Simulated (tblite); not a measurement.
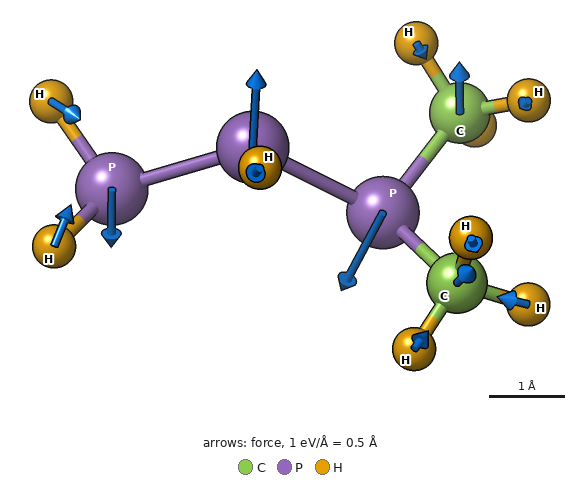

Starting geometry of C₂H₉P₃ with the computed forces as blue arrows. A ball-and-stick model, seen from a free direction.

These are results of GFN2-xTB geometry optimisation, gas phase in tblite, not measurements. 

Q: What follows when this structure is relaxed?

A: It isn't relaxed: the largest force vector, on a P atom, is 3.14 eV/Å. The final displacements have little in common with the starting forces (cosine between the two patterns 0.23). The largest move after the best rigid fit is that of an H atom, 1.79 Å. By element the largest moves are H 1.79 Å, P 0.75 Å, C 0.66 Å. Some distances before and after: H–P 1.467 → 1.395 Å, H–P 1.439 → 1.397 Å, C–H 1.119 → 1.089 Å, P–P 2.180 → 2.164 Å. Bond angles that change, for instance: P–P–H 114.7° → 93.6°, P–P–H 111.3° → 93.6°, P–P–P 114.5° → 97.0°. Among other motions, groups turn about C–P by about 55°. Over 139 geometry steps the energy falls by 45.4 kcal/mol. The run took 1.5 s on 1 thread of Intel(R) Xeon(R) Platinum 8259CL CPU @ 2.50GHz (shared host).
